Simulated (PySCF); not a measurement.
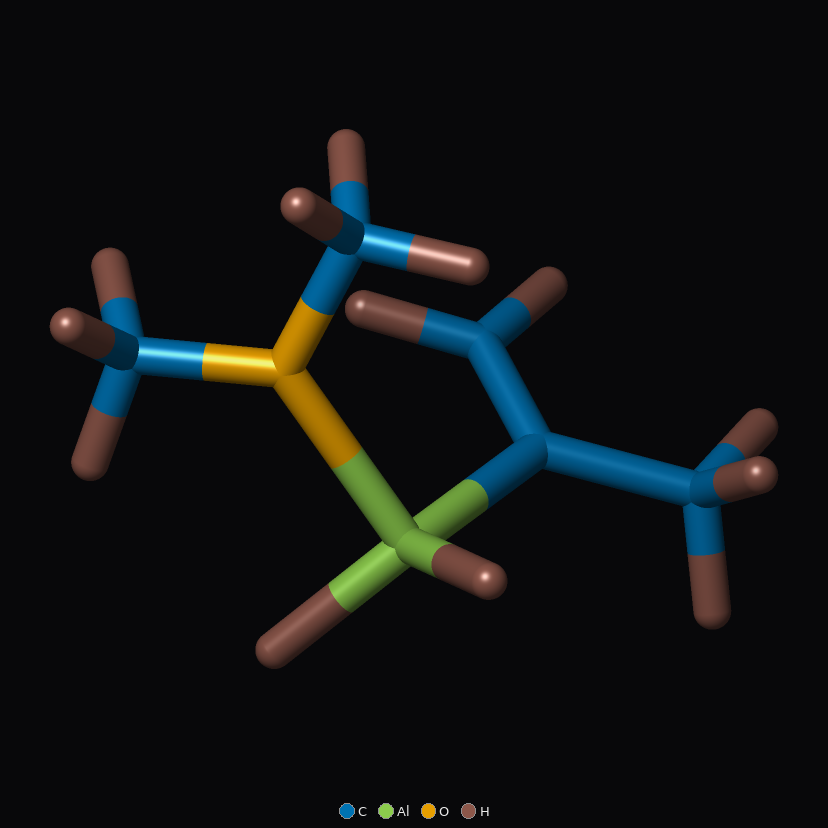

Computed geometry: PBE0-D3(BJ)/def2-SVP optimisation. No frequency run is at hand to confirm it as a minimum.

Draw it as a skeletal formula.

SMILES: C=[C](C)[AlH2-][O+](C)C

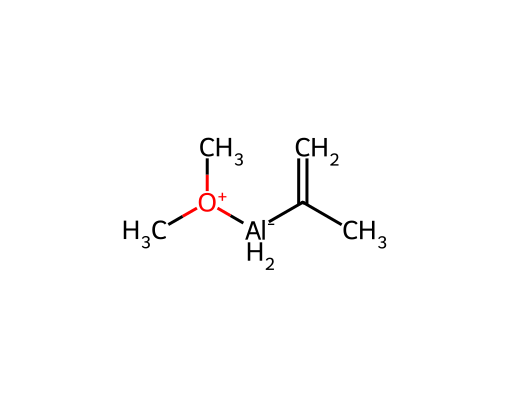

The PBE0-D3(BJ)/def2-SVP geometry optimisation behind this (20 atoms in its input) took 2.4 min of wall time on one thread of Arm Neoverse V1, with a peak memory of 0.68 GiB. The host was shared, so the time is rough.
